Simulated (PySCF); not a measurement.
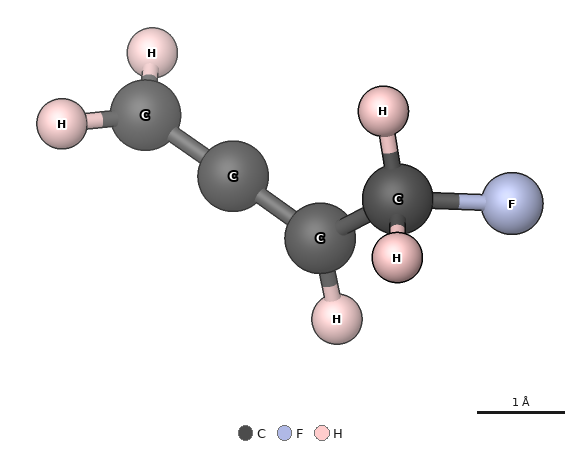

This is the input geometry for a relaxation of C4H5F. A ball-and-stick model, seen from a free direction.

The start comes from GFN2-xTB. Its atoms were then displaced at random by about 0.01 Å.

Computed with PBE0-D3(BJ)/def2-SVP geometry optimisation, gas phase (PySCF).

```xyz
10

C     2.0883    0.3650   -0.0719
C     0.8744   -0.1092   -0.2002
C    -0.3387   -0.5845   -0.3425
C    -1.5116    0.0847    0.2137
F    -2.2474   -0.7967    1.0116
H     2.4782    1.0678   -0.8126
H     2.7101    0.1389    0.7606
H    -0.4734   -1.5134   -0.8524
H    -2.2339    0.3768   -0.5687
H    -1.2955    0.9496    0.8413
```

### Where does the relaxation end?

The energy falls by 2.31 kcal/mol in 5 geometry steps. The largest move after the best rigid fit is that of C4, 0.048 Å. By element the largest moves are C 0.048 Å, H 0.033 Å, F 0.024 Å. Among the contacts that change: C3–C4 1.460 → 1.496 Å, C1–H7 1.063 → 1.095 Å, C3–H8 1.068 → 1.098 Å, C4–F5 1.398 → 1.374 Å. Bond angles that change, for instance: F5–C4–H9 103.1° → 107.7°, C3–C4–H10 115.1° → 110.7°, F5–C4–H10 106.0° → 109.2°.

Final geometry:

```xyz
10

C     2.0831    0.3877   -0.0761
C     0.8801   -0.1084   -0.1973
C    -0.3314   -0.5912   -0.3217
C    -1.5534    0.0706    0.2327
F    -2.2509   -0.8000    1.0353
H     2.4860    1.0908   -0.8128
H     2.7262    0.1108    0.7661
H    -0.4851   -1.5261   -0.8758
H    -2.2236    0.3810   -0.5892
H    -1.2807    0.9638    0.8177
```

Cost: the PBE0-D3(BJ)/def2-SVP geometry optimisation behind this (10 atoms in its input) took 15 s of wall time on one thread of Arm Neoverse V1, with a peak memory of 0.38 GiB. The host was shared with other jobs.
